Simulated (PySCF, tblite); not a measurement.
# CH₅As: metal-cation adducts

What do calculations give for the metal-cation adducts of CH₅As (`C[AsH2]`)?

Computed with tblite 0.8.0 and PySCF 2.14.0 and routines of our own; the level stands in each step. Atoms count from 0.

## 1. The starting structure

7 atoms, charge 0, multiplicity 1; geometry from: start built from the parent or by distance geometry.

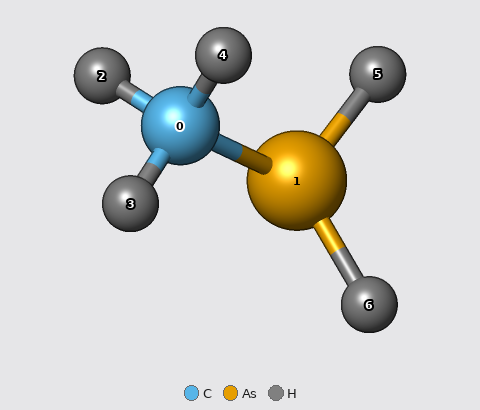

The starting geometry (carbon blue, arsenic amber, hydrogen grey).

## 2. Relaxing the molecule with GFN2-xTB

What the job is given:

```
{"job": {"kind": "relax", "xc": "GFN2-xTB", "basis": "xTB"}, "charge": 0, "multiplicity": 1}
C     -0.834000    -0.130300    -0.001900
As     1.049400     0.136700    -0.296900
H     -1.351200     0.472400    -0.780800
H     -1.189400    -1.157700    -0.204700
H     -1.196900     0.242200     1.013300
H      1.583300     1.510500     0.133300
H      1.945500    -1.063900     0.083500
```

Launch:

```console
$ OMP_NUM_THREADS=1 python redox_run.py task.json out
```

One launch serves the whole session: the jobs run in the order shown.

Standard output:

```text
step      E/eV     max force
  0    -190.03913    4.310
  1    -190.41100    3.373
  2    -190.93778    2.717
  3    -191.06547    1.480
  4    -191.19971    1.040
  5    -191.29614    1.400
  6    -191.37042    1.354
  7    -191.42028    0.839
  8    -191.44346    0.525
  9    -191.45618    0.520
 10    -191.47921    0.478
 11    -191.48979    0.346
 12    -191.49620    0.341
 13    -191.50390    0.328
 14    -191.50927    0.326
 15    -191.51268    0.184
 16    -191.51397    0.097
 17    -191.51449    0.077
 18    -191.51496    0.088
 19    -191.51545    0.088
 20    -191.51593    0.071
 21    -191.51636    0.066
 22    -191.51671    0.072
 23    -191.51704    0.070
 24    -191.51741    0.071
 25    -191.51793    0.090
 26    -191.51867    0.132
 27    -191.51964    0.135
 28    -191.52072    0.114
 29    -191.52196    0.123
 30    -191.52351    0.187
 31    -191.52520    0.207
 32    -191.52640    0.130
 33    -191.52687    0.048
 34    -191.52704    0.041
 35    -191.52719    0.053
 36    -191.52740    0.067
 37    -191.52763    0.051
 38    -191.52782    0.047
 39    -191.52792    0.028
 40    -191.52799    0.023
 41    -191.52804    0.022
 42    -191.52808    0.022
 43    -191.52813    0.017
 44    -191.52817    0.017
 45    -191.52818    0.007
```

The steps of the relaxation: (not every step is listed)

```tsv
step	energy from step 0 (eV)	largest force (eV/Å)
0	0.0000	4.3102
1	-0.3719	3.3730
2	-0.8987	2.7166
3	-1.0263	1.4801
4	-1.1606	1.0401
5	-1.2570	1.3999
6	-1.3313	1.3541
7	-1.3811	0.8390
8	-1.4043	0.5245
11	-1.4507	0.3465
14	-1.4701	0.3257
17	-1.4754	0.0765
20	-1.4768	0.0709
23	-1.4779	0.0698
26	-1.4795	0.1324
29	-1.4828	0.1231
32	-1.4873	0.1304
35	-1.4881	0.0532
38	-1.4887	0.0472
40	-1.4889	0.0234
41	-1.4889	0.0216
42	-1.4889	0.0220
43	-1.4890	0.0171
44	-1.4890	0.0166
45	-1.4890	0.0073
```

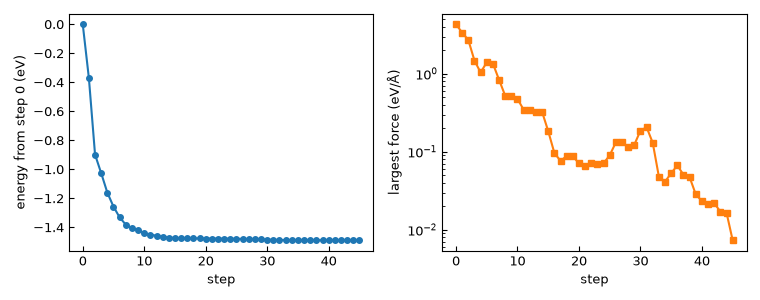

Energy and force, step by step.

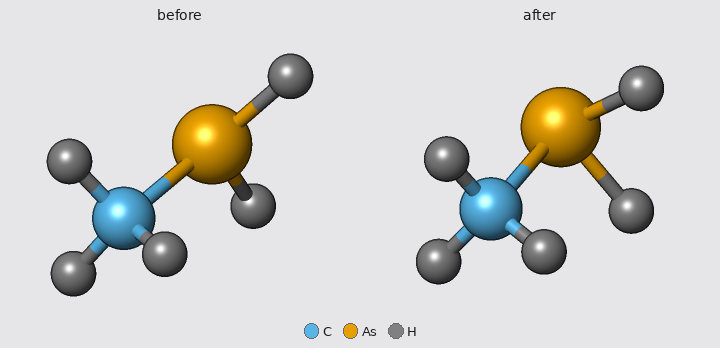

The geometry before (left) and after (right).

Distances of close pairs at the start and the end, largest changes first:

```tsv
bond	before (Å)	after (Å)	change (Å)
C0–H4	1.141	1.088	-0.053
C0–As1	1.925	1.974	+0.049
As1–H6	1.546	1.502	-0.044
As1–H5	1.535	1.502	-0.033
C0–H2	1.112	1.090	-0.022
C0–H3	1.106	1.090	-0.016
```

The end geometry stands in the next job.

## 3. Vibrational analysis with GFN2-xTB

What the job is given:

```
{"job": {"kind": "ir", "xc": "GFN2-xTB", "basis": "xTB"}, "charge": 0, "multiplicity": 1}
C     -0.765278    -0.113574    -0.067543
As     1.109327     0.038142    -0.667709
H     -1.378298     0.611008    -0.603508
H     -1.142698    -1.108984    -0.301783
H     -0.868815     0.059929     1.001192
H      1.385692     1.290839     0.114275
H      1.666737    -0.767551     0.470920
```

Standard output:

```text
mode    cm-1     km/mol
  1     208.1      0.04
  2     568.1     71.30
  3     649.2      0.73
  4     685.8      6.96
  5     882.6     99.26
  6     906.4     72.62
  7    1017.1    148.79
  8    1312.1      2.37
  9    1456.9      0.69
 10    1464.8      2.03
 11    1922.4    962.72
 12    1933.1    563.59
 13    2981.8     43.38
 14    2987.2     24.23
 15    3002.7     23.72
ZPE 131.458  H(298)-E 144.390  G(298)-E 63.494 kJ/mol  S 271.32 J/(mol K)
```

Which atoms move in the most intense modes:

```tsv
cm⁻¹	km/mol	atoms
568	71.3	C0 62 %, As1 18 %
883	99.3	H4 33 %, H6 16 %, H5 16 %, C0 16 %
906	72.6	H3 22 %, H2 22 %, H5 18 %, H6 18 %
1017	148.8	H6 49 %, H5 49 %
1922	962.7	H5 57 %, H6 42 %
1933	563.6	H6 57 %, H5 42 %
2982	43.4	H3 48 %, H2 44 %
2987	24.2	H2 50 %, H3 46 %
```

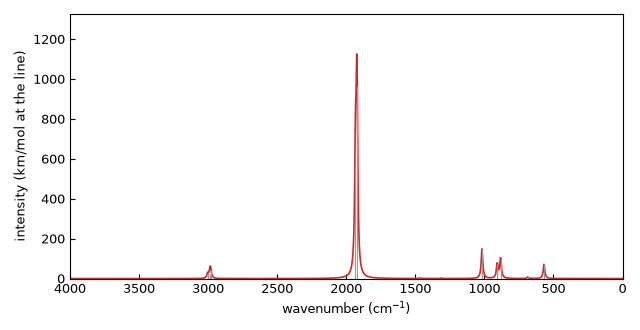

The infrared spectrum from these modes, unscaled. Lines are broadened to a width of 14 cm⁻¹ (Lorentzian).

## 4. Relaxing the molecule at PBE0-D3(BJ)/def2-SVP

The job, as its differences from that of step 3:

```diff
@@ -1,2 +1,2 @@
-{"job": {"kind": "ir", "xc": "GFN2-xTB", "basis": "xTB"}, "charge": 0, "multiplicity": 1}
+{"job": {"xc": "PBE0", "basis": "def2-SVP", "d3": "d3bj", "grid": 1, "kind": "geom"}, "charge": 0, "multiplicity": 1}
 C     -0.765278    -0.113574    -0.067543
```

Standard output:

```text
step   0  E = -2276.34846585  max force = 0.009499
step   1  E = -2276.34929439  max force = 0.004274
step   2  E = -2276.34936278  max force = 0.000256
step   3  E = -2276.34936246  max force = 0.000042
optimisation converged
```

It took 5.1 s on 1 thread of Arm Neoverse V2, shared host.

Relaxation path:

```tsv
step	energy from step 0 (eV)	largest force component (eV/Å)
0	0.0000	0.4885
1	-0.0225	0.2198
2	-0.0244	0.0132
3	-0.0244	0.0022
```

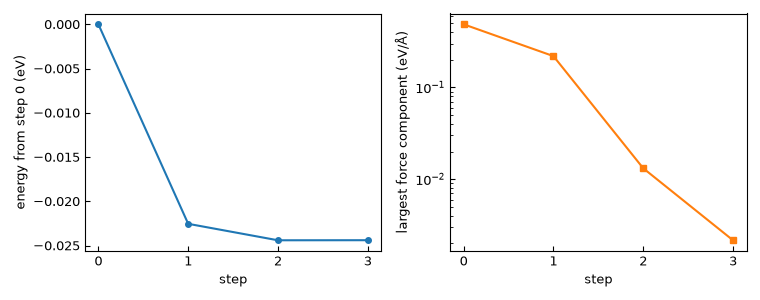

Energy and largest force along the relaxation.

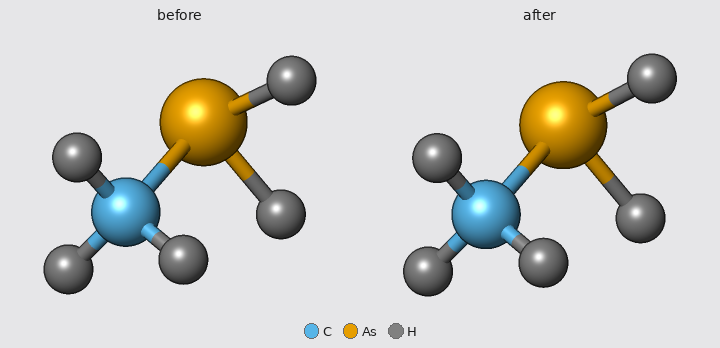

Before and after, at one scale.

Close pairs (by a distance rule), those that changed most:

```tsv
bond	before (Å)	after (Å)	change (Å)
As1–H6	1.502	1.527	+0.025
As1–H5	1.502	1.527	+0.024
C0–H4	1.088	1.097	+0.010
C0–H2	1.090	1.099	+0.009
C0–H3	1.090	1.099	+0.009
C0–As1	1.974	1.973	-0.001
```

The next job starts from the end point, and lists it.

```tsv
at the end point	value
point group (found at 0.08 Å tolerance)	Cs
rotational constants (GHz, main isotopes)	64.787, 8.844, 8.806
dipole moment (D)	0.98
```

## 5. Harmonic vibrations (CH5As): PBE0-D3(BJ)/def2-SVP

What the job is given:

```
{"job": {"xc": "PBE0", "basis": "def2-SVP", "d3": "d3bj", "grid": 2, "kind": "hessian"}, "charge": 0, "multiplicity": 1}
C     -0.773509    -0.108865    -0.055944
As     1.099364     0.031042    -0.660263
H     -1.375952     0.625018    -0.609624
H     -1.146438    -1.113024    -0.302430
H     -0.888308     0.066174     1.021173
H      1.404532     1.326539     0.087808
H      1.687013    -0.816968     0.465254
```

Standard output:

```text
coarse grid: 24872 points
cycle   1  E = -2276.3354045313  dE = -8.742e-01  |g| = 2.480e-01  |ddm| = 2.381e+00
cycle   2  E = -2276.3316664341  dE =  3.738e-03  |g| = 2.658e-01  |ddm| = 4.828e-01
cycle   3  E = -2276.3490248238  dE = -1.736e-02  |g| = 3.286e-02  |ddm| = 2.489e-01
cycle   4  E = -2276.3493579978  dE = -3.332e-04  |g| = 3.670e-03  |ddm| = 4.477e-02
cycle   5  E = -2276.3493622511  dE = -4.253e-06  |g| = 7.610e-04  |ddm| = 5.516e-03
final grid: 51144 points
cycle   6  E = -2276.3493537876  dE = -8.537e-08  |g| = 6.168e-04  |ddm| = 1.967e-03
cycle   7  E = -2276.3493538209  dE = -3.325e-08  |g| = 5.898e-04  |ddm| = 1.665e-03
cycle   8  E = -2276.3493539217  dE = -1.008e-07  |g| = 7.039e-05  |ddm| = 7.880e-04
cycle   9  E = -2276.3493539223  dE = -5.971e-10  |g| = 1.578e-06  |ddm| = 5.047e-05
cycle  10  E = -2276.3493539223  dE = -1.864e-11  |g| = 4.888e-07  |ddm| = 3.802e-06
converged SCF energy = -2276.3493539223

mode    cm-1
  1     200.5
  2     583.5
  3     652.6
  4     688.0
  5     924.4
  6     959.7
  7    1000.7
  8    1274.2
  9    1442.3
 10    1445.6
 11    2204.4
 12    2217.2
 13    3075.0
 14    3184.8
 15    3200.3
ZPE 137.889  H(298)-E 150.782  G(298)-E 69.865 kJ/mol  S 271.40 J/(mol K)
```

Run time: 31 s. Hardware: 1 thread of Arm Neoverse V2, shared host; peak memory 0.89 GiB.

Zero-point energy 137.89 kJ/mol (xTB gave 131.46).

## 6. Single point (CH5As): wB97X-D3(BJ)/def2-TZVP

Geometry: PBE0-D3(BJ)/def2-SVP.

The job, as its differences from that of step 5:

```diff
@@ -1,2 +1,2 @@
-{"job": {"xc": "PBE0", "basis": "def2-SVP", "d3": "d3bj", "grid": 2, "kind": "hessian"}, "charge": 0, "multiplicity": 1}
+{"job": {"kind": "sp", "xc": "wB97X", "basis": "def2-TZVP", "d3": "d3bj", "grid": 2}, "charge": 0, "multiplicity": 1}
 C     -0.773509    -0.108865    -0.055944
```

Standard output:

```text
coarse grid: 24872 points
cycle   1  E = -2276.9500385053  dE = -8.799e-01  |g| = 3.721e-01  |ddm| = 1.951e+00
cycle   2  E = -2276.9583733362  dE = -8.335e-03  |g| = 2.964e-01  |ddm| = 2.808e-01
cycle   3  E = -2276.9642756303  dE = -5.902e-03  |g| = 2.169e-02  |ddm| = 1.243e-01
cycle   4  E = -2276.9644335115  dE = -1.579e-04  |g| = 5.947e-03  |ddm| = 3.178e-02
cycle   5  E = -2276.9644502322  dE = -1.672e-05  |g| = 1.441e-03  |ddm| = 1.008e-02
cycle   6  E = -2276.9644515875  dE = -1.355e-06  |g| = 4.266e-04  |ddm| = 4.074e-03
final grid: 51144 points
cycle   7  E = -2276.9644648216  dE = -9.002e-08  |g| = 2.645e-04  |ddm| = 1.179e-03
cycle   8  E = -2276.9644648379  dE = -1.635e-08  |g| = 1.981e-04  |ddm| = 5.011e-04
cycle   9  E = -2276.9644648480  dE = -1.007e-08  |g| = 2.916e-05  |ddm| = 1.480e-04
cycle  10  E = -2276.9644648490  dE = -9.722e-10  |g| = 1.064e-05  |ddm| = 1.683e-04
converged SCF energy = -2276.9644648490
```

Wall time 2.3 s (1 thread of Arm Neoverse V2, shared host).

## 7. Geometry optimisation with GFN2-xTB

This step treats CH₅AsCu+, `C[AsH2].[Cu+]`.

What the job is given:

```
{"job": {"kind": "relax", "xc": "GFN2-xTB", "basis": "xTB"}, "charge": 1, "multiplicity": 1}
C     -0.757300    -0.115000    -0.061200
As     1.088600     0.039700    -0.683300
H     -1.358500     0.617400    -0.606400
H     -1.148900    -1.098400    -0.323000
H     -0.891500     0.062300     1.032500
H      1.393500     1.324800     0.079000
H      1.687400    -0.811100     0.454200
Cu     2.067600    -0.042800    -3.109500
```

Standard output:

```text
step      E/eV     max force
  0    -285.71992    1.185
  1    -285.76943    0.849
  2    -285.82838    0.818
  3    -285.84887    0.786
  4    -285.98071    0.361
  5    -285.98923    0.330
  6    -285.99421    0.226
  7    -285.99920    0.216
  8    -286.00157    0.189
  9    -286.00353    0.102
 10    -286.00407    0.083
 11    -286.00466    0.101
 12    -286.00555    0.139
 13    -286.00692    0.165
 14    -286.00825    0.138
 15    -286.00910    0.067
 16    -286.00947    0.056
 17    -286.00974    0.051
 18    -286.01015    0.068
 19    -286.01069    0.098
 20    -286.01131    0.093
 21    -286.01176    0.068
 22    -286.01196    0.032
 23    -286.01205    0.026
 24    -286.01213    0.033
 25    -286.01224    0.055
 26    -286.01236    0.057
 27    -286.01246    0.036
 28    -286.01252    0.031
 29    -286.01256    0.028
 30    -286.01259    0.020
 31    -286.01261    0.012
 32    -286.01262    0.008
```

The steps of the relaxation:

```tsv
step	energy from step 0 (eV)	largest force (eV/Å)
0	0.0000	1.1853
1	-0.0495	0.8488
2	-0.1085	0.8178
3	-0.1289	0.7855
4	-0.2608	0.3615
5	-0.2693	0.3304
6	-0.2743	0.2259
7	-0.2793	0.2160
8	-0.2817	0.1893
9	-0.2836	0.1021
10	-0.2842	0.0832
11	-0.2847	0.1010
12	-0.2856	0.1388
13	-0.2870	0.1653
14	-0.2883	0.1378
15	-0.2892	0.0675
16	-0.2896	0.0556
17	-0.2898	0.0512
18	-0.2902	0.0684
19	-0.2908	0.0981
20	-0.2914	0.0927
21	-0.2918	0.0684
22	-0.2920	0.0324
23	-0.2921	0.0258
24	-0.2922	0.0334
25	-0.2923	0.0555
26	-0.2924	0.0574
27	-0.2925	0.0362
28	-0.2926	0.0307
29	-0.2926	0.0277
30	-0.2927	0.0201
31	-0.2927	0.0118
32	-0.2927	0.0082
```

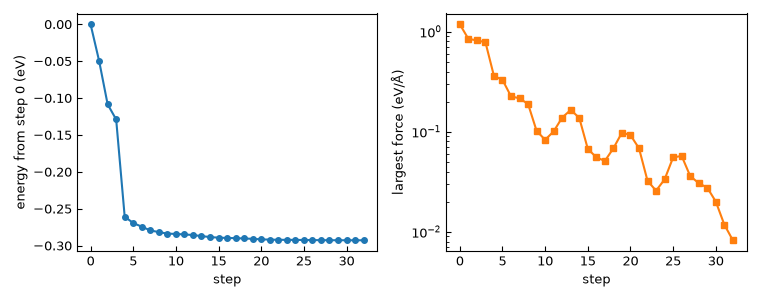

Energy and largest force along the relaxation.

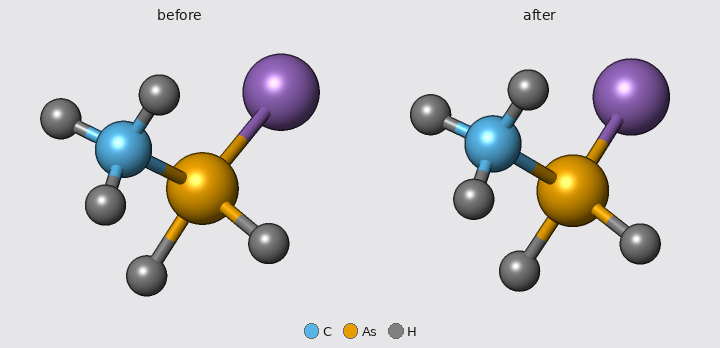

Before and after, at one scale.

Close pairs (by a distance rule), those that changed most:

```tsv
bond	before (Å)	after (Å)	change (Å)
As1–Cu7	2.618	2.302	-0.316
As1–H6	1.542	1.476	-0.065
As1–H5	1.525	1.476	-0.049
C0–H4	1.116	1.095	-0.021
C0–H3	1.090	1.093	+0.003
C0–As1	1.954	1.952	-0.002
C0–H2	1.093	1.093	-0.000
```

The final coordinates are the input of the step that follows.

## 8. Harmonic vibrations with GFN2-xTB

What the job is given:

```
{"job": {"kind": "ir", "xc": "GFN2-xTB", "basis": "xTB"}, "charge": 1, "multiplicity": 1}
C     -0.755082    -0.108119    -0.120435
As     1.119645     0.091680    -0.626600
H     -1.366551     0.626686    -0.650594
H     -1.105967    -1.108516    -0.387170
H     -0.877082     0.037346     0.958130
H      1.471490     1.345039     0.069668
H      1.771030    -0.804674     0.348836
Cu     1.823442    -0.102515    -2.809564
```

Standard output:

```text
mode    cm-1     km/mol
  1     102.4      0.87
  2     155.8      0.13
  3     201.7      1.99
  4     300.3      0.03
  5     594.1     40.14
  6     642.3      0.36
  7     679.9     22.28
  8     856.6    166.31
  9     891.7     56.33
 10     968.4     86.68
 11    1295.4     11.06
 12    1383.5     14.84
 13    1393.6      7.52
 14    2099.3    324.87
 15    2107.2    182.70
 16    2929.3      5.48
 17    2953.1      3.39
 18    2954.4      0.92
ZPE 134.634  H(298)-E 152.301  G(298)-E 54.636 kJ/mol  S 327.57 J/(mol K)
```

The strongest bands and the atoms that carry them (share of the mass-weighted mode):

```tsv
cm⁻¹	km/mol	atoms
594	40.1	C0 61 %, As1 19 %
680	22.3	H5 34 %, H6 32 %, H4 18 %
857	166.3	H4 36 %, C0 15 %, H5 13 %, H6 12 %
892	56.3	H3 24 %, H2 24 %, H6 16 %, C0 16 %
968	86.7	H6 48 %, H5 48 %
1384	14.8	H4 51 %, H3 22 %, H2 21 %
2099	324.9	H5 55 %, H6 43 %
2107	182.7	H6 56 %, H5 43 %
```

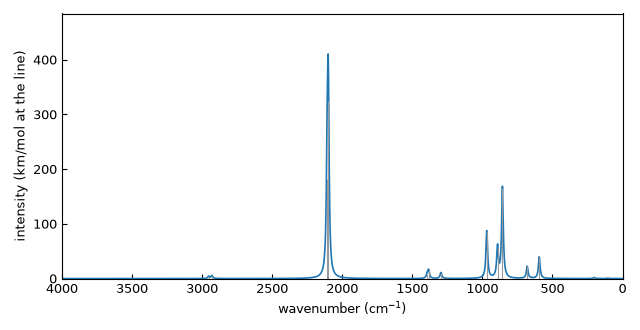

The infrared spectrum from these modes, unscaled. Lines are broadened to a width of 14 cm⁻¹ (Lorentzian).

## 9. Relaxing the molecule at PBE0-D3(BJ)/def2-SVP

This step treats CH₅AsCu+, `C[AsH2].[Cu+]`.

The job, as its differences from that of step 8:

```diff
@@ -1,2 +1,2 @@
-{"job": {"kind": "ir", "xc": "GFN2-xTB", "basis": "xTB"}, "charge": 1, "multiplicity": 1}
+{"job": {"xc": "PBE0", "basis": "def2-SVP", "d3": "d3bj", "grid": 1, "kind": "geom"}, "charge": 1, "multiplicity": 1}
 C     -0.755082    -0.108119    -0.120435
```

Standard output:

```text
step   0  E = -3916.16451959  max force = 0.015713
step   1  E = -3916.16660621  max force = 0.002902
step   2  E = -3916.16672122  max force = 0.000367
step   3  E = -3916.16674791  max force = 0.000895
step   4  E = -3916.16675787  max force = 0.000343
optimisation converged
```

Wall time 21 s (1 thread of Arm Neoverse V2, shared host).

Along the way:

```tsv
step	energy from step 0 (eV)	largest force component (eV/Å)
0	0.0000	0.8080
1	-0.0568	0.1492
2	-0.0599	0.0189
3	-0.0606	0.0460
4	-0.0609	0.0176
```

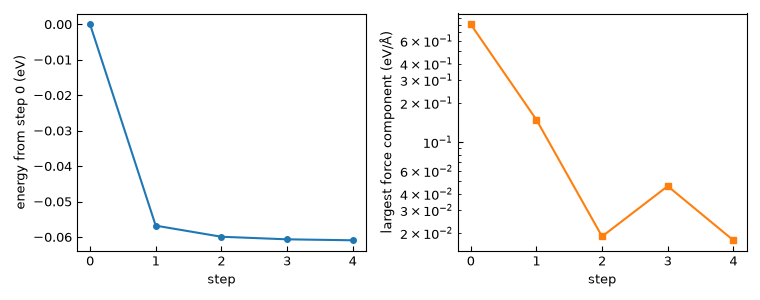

Energy and largest force along the relaxation.

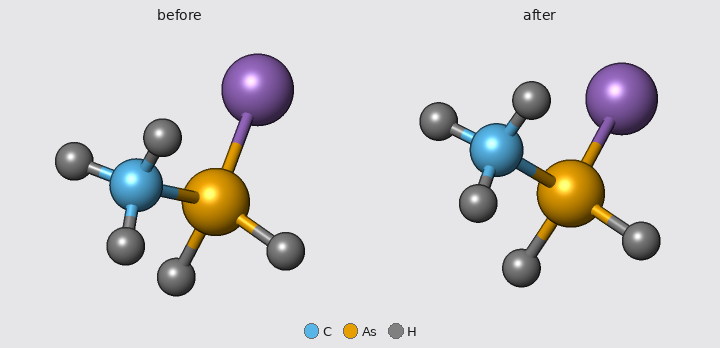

Before and after, at one scale.

Close pairs (by a distance rule), those that changed most:

```tsv
bond	before (Å)	after (Å)	change (Å)
As1–H6	1.476	1.504	+0.028
As1–H5	1.476	1.504	+0.027
C0–As1	1.952	1.932	-0.020
C0–H3	1.093	1.098	+0.005
C0–H2	1.093	1.098	+0.005
C0–H4	1.095	1.098	+0.003
As1–Cu7	2.302	2.299	-0.003
```

The end geometry stands in the next job.

```tsv
at the end point	value
point group (found at 0.08 Å tolerance)	Cs
rotational constants (GHz, main isotopes)	13.045, 1.979, 1.771
```

## 10. Harmonic vibrations (CH₅AsCu+): PBE0-D3(BJ)/def2-SVP

What the job is given:

```
{"job": {"xc": "PBE0", "basis": "def2-SVP", "d3": "d3bj", "grid": 2, "kind": "hessian"}, "charge": 1, "multiplicity": 1}
C     -0.797773    -0.093843    -0.327517
As     1.124319     0.082368    -0.405754
H     -1.253077     0.680530    -0.958404
H     -1.080703    -1.086956    -0.700150
H     -1.130886     0.025496     0.711807
H      1.411301     1.385134     0.287851
H      1.629335    -0.892912     0.621406
Cu     2.174614    -0.121696    -2.440845
```

Standard output:

```text
coarse grid: 32312 points
cycle   1  E = -3915.8745329593  dE = -5.306e-01  |g| = 1.419e+00  |ddm| = 2.838e+00
cycle   2  E = -3915.4943073558  dE =  3.802e-01  |g| = 1.932e+00  |ddm| = 2.639e+00
cycle   3  E = -3916.1650283738  dE = -6.707e-01  |g| = 9.692e-02  |ddm| = 1.659e+00
cycle   4  E = -3916.1662832255  dE = -1.255e-03  |g| = 6.198e-02  |ddm| = 1.554e-01
cycle   5  E = -3916.1667408931  dE = -4.577e-04  |g| = 6.040e-03  |ddm| = 5.143e-02
cycle   6  E = -3916.1667549902  dE = -1.410e-05  |g| = 3.316e-03  |ddm| = 1.420e-02
cycle   7  E = -3916.1667574563  dE = -2.466e-06  |g| = 1.384e-03  |ddm| = 5.495e-03
final grid: 64184 points
cycle   8  E = -3916.1666935241  dE =  5.330e-07  |g| = 2.640e-03  |ddm| = 3.415e-03
cycle   9  E = -3916.1666902603  dE =  3.264e-06  |g| = 5.529e-03  |ddm| = 5.351e-03
cycle  10  E = -3916.1666945670  dE = -4.307e-06  |g| = 1.433e-04  |ddm| = 3.482e-03
cycle  11  E = -3916.1666945724  dE = -5.433e-09  |g| = 4.798e-05  |ddm| = 1.674e-04
cycle  12  E = -3916.1666945733  dE = -9.604e-10  |g| = 1.622e-05  |ddm| = 1.257e-04
cycle  13  E = -3916.1666945735  dE = -1.255e-10  |g| = 2.577e-06  |ddm| = 4.813e-05
cycle  14  E = -3916.1666945735  dE = -1.455e-11  |g| = 1.169e-06  |ddm| = 5.441e-06
converged SCF energy = -3916.1666945735

mode    cm-1
  1     121.6
  2     150.5
  3     252.0
  4     340.1
  5     623.8
  6     669.7
  7     705.9
  8     920.8
  9     962.4
 10     985.6
 11    1293.7
 12    1430.6
 13    1431.1
 14    2326.2
 15    2339.0
 16    3086.8
 17    3215.4
 18    3216.4
ZPE 143.979  H(298)-E 161.068  G(298)-E 64.555 kJ/mol  S 323.71 J/(mol K)
```

Run time: 1.9 min. Hardware: 1 thread of Arm Neoverse V2, shared host; peak memory 1.5 GiB.

Zero-point energy 143.98 kJ/mol (xTB gave 134.63).

[end of part 1 of 3]
